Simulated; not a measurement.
C2H2NSi (SMILES C#C[Si]=N) (doublet)

The calculation's input:

```
crystal:
  periodic: [false, false, false]
  atoms:
    - { symbol: C, position_ang: [1.97418, -0.14445, 0.60734] }
    - { symbol: C, position_ang: [0.81166, -0.03293, 0.2785] }
    - { symbol: Si, position_ang: [-0.98856, -0.36863, 0.17818] }
    - { symbol: "N", position_ang: [-2.37948, -0.01083, -0.55806] }
    - { symbol: H, position_ang: [3.01108, -0.13367, 0.78322] }
    - { symbol: H, position_ang: [-2.42887, 0.69052, -1.28918] }
magnetization:
  spin_polarized: true
  initial_magnetization: 1
basis:
  gaussian: { orbitals: "6-31G*" }
hamiltonian:
  xc: b3lyp
  dispersion: d4
relax:
  f_tol: 0.015
  max_steps: 40
output:
  orbitals: {}
```

Launched as:

```sh
dft run input.yaml --threads 1 --pin off --max-ram 2048MiB --backend cpu --events-out ev --progress --plain --runs-dir out
```

The fields are those of the relaxed geometry.

All numbers below come from UKS B3LYP-D4/6-31G* in the program.

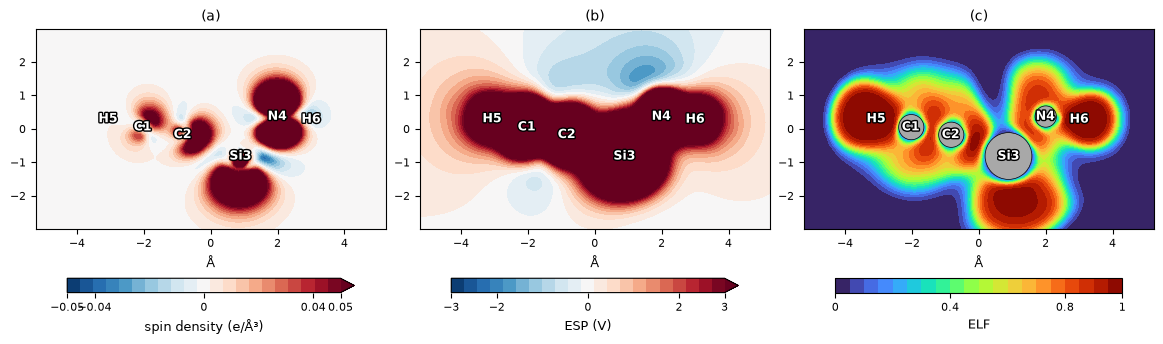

Figure 1. (a) spin density (α minus β); (b) electrostatic potential; (c) electron localisation function on the molecular plane. Grey discs cover the atomic cores in the ELF map.

Describe what can be read from this map.

- Atoms in the plane: C, Si, N and H.
- C–C (1.22 Å): the ELF peaks at about 0.90 between the atoms; a multiple bond.
- Si–N (1.62 Å): the ELF peaks at about 0.85 between the atoms, as expected for a shared but strongly polarised pair.
- C–Si (1.83 Å): the ELF peaks at about 1 between the atoms; a shared electron pair.
- N–H (1.02 Å): the ELF climbs to about 1 towards the hydrogen, as it does in any bond to H; an ordinary covalent bond to hydrogen.
- C–H (1.07 Å): the ELF climbs to about 1 towards the hydrogen (an ordinary covalent bond to hydrogen).
- The ELF also peaks beside Si3 and N4, away from the bonds: non-bonding electrons, paired or unpaired.
- The unpaired spin (1 electron) lies mostly on Si3 (about 0.5), N4 (about 0.4) and C2 (about 0.1), in electrons by Hirshfeld's partition.
- In this plane, outside the dense part of the molecule, the potential is most negative (−1.7 V) near N4.

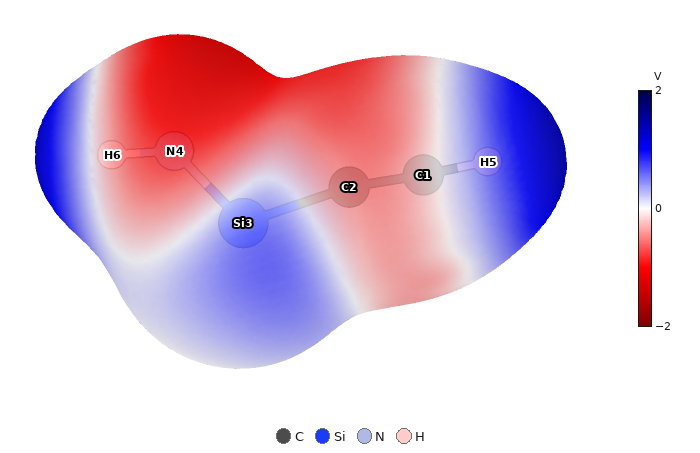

Figure 2. The electrostatic potential painted on the density surface at 0.001 e/bohr³, seen at a tilt; red is negative and blue positive.

Describe the electrostatic potential map.

The most negative region (about −1.3 V, or −30 kcal/mol for a unit charge) lies over N4, the most positive (about +1.5 V, or +35 kcal/mol for a unit charge) over H5. N4 is a likely acceptor of a hydrogen bond.

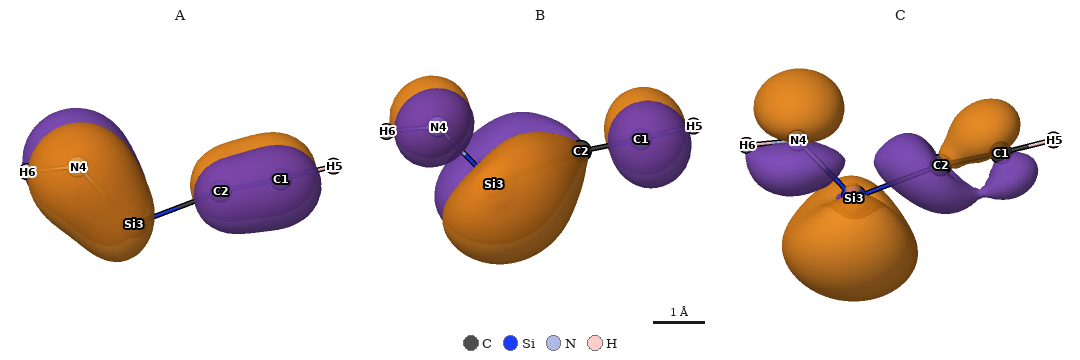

Figure 3. Three frontier orbitals at ±0.1 Å⁻³ᐟ² (orange and purple are the two phases), in no order.

Order the three orbitals by energy and name them. All are α orbitals.

A is the HOMO−1 (α) (−7.42 eV). It lies mainly on N4 (about 50 %), Si3 (about 15 %), C1 (about 15 %) and C2 (about 10 %); it changes sign across the molecular plane (π type); π-bonding across C1–C2 and Si3–N4; π-antibonding (a node) across C2–Si3. C is the HOMO (α) (−6.27 eV). Its weight (Hirshfeld) is mainly on Si3 (about 55 %), N4 (about 25 %) and C2 (about 10 %); it is symmetric in the molecular plane (an in-plane orbital: σ, lone-pair or in-plane π type). B is the LUMO (α) (−1.91 eV). It lies mainly on Si3 (about 50 %), N4 (about 20 %), C1 (about 15 %) and C2 (about 10 %); it changes sign across the molecular plane (π type); π-antibonding (a node) across C1–C2 and Si3–N4.

What is the gap between the highest occupied and lowest empty α orbitals?

4.36 eV between the orbital energies.

Cost: the B3LYP-D4/6-31G* relaxation behind this (6 atoms in its input) took 51 s on one thread of Intel Xeon Platinum 8488C (Sapphire Rapids), with a peak memory of 0.18 GiB. The host was shared with other jobs. The program was a development build.
